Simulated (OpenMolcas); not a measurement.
# How basis sets differ on H2Se (hydrogen selenide)

H2Se: 3 atoms, total charge 0, spin state singlet. As SMILES, `[SeH2]`. Geometry: relaxed at PBE0-D4/def2-TZVP.

```xyz
3

Se    0.5607   -0.2747    0.2802
H     0.0454    1.0919    0.1439
H    -0.6061   -0.8172   -0.4241
```

Each level gives the dipole moment (D). The values are calculated.

Measured value to compare with: NIST CCCBDB gives the dipole moment of the gas as 0.63 D.

```
           level  kind     program  value (D)  computed − measured  CPU time
    RGE2/pcseg-0   GGA  OpenMolcas       1.61                +0.98     2.5 s
    RGE2/pcseg-1   GGA  OpenMolcas       0.96                +0.33     3.1 s
RGE2/aug-pcseg-1   GGA  OpenMolcas       0.75                +0.12     4.3 s
    RGE2/pcseg-2   GGA  OpenMolcas       0.83                +0.20     7.2 s
RGE2/aug-pcseg-2   GGA  OpenMolcas       0.71                +0.08      18 s
    RGE2/pcseg-3   GGA  OpenMolcas       0.73                +0.10      43 s
```

Nearest: RGE2/aug-pcseg-2 (+0.08 D); farthest: RGE2/pcseg-0 (+0.98 D). The measured dipole is a vibrational average, so differences of a few hundredths of a debye mean little. All-electron rows without a relativistic Hamiltonian named are non-relativistic. Magnitudes only. Without the sets that lack polarisation functions the rows with a basis span only 0.71 to 0.96 D. Times are those of the runs behind each value, whatever else they computed, on shared processors: orders of magnitude only.

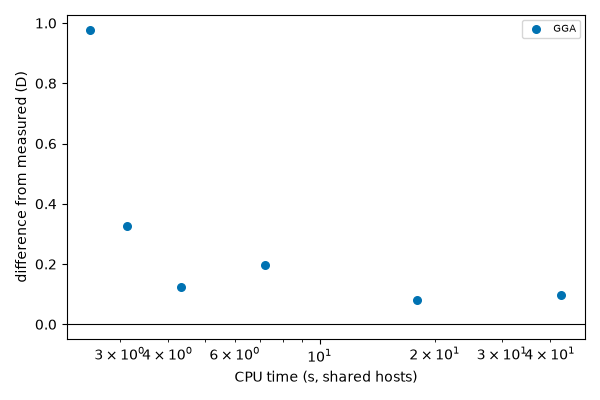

Difference from the measured value against processor time, one point a level.

Run times: 6 timed runs behind this (inputs of 3 atoms) took 2.5 to 43 s of wall time each (median 5.9 s), on one thread of Arm Neoverse V1. Launch command of the longest: `pymolcas job.inp > job.log`. The hosts were shared, so the times are rough.
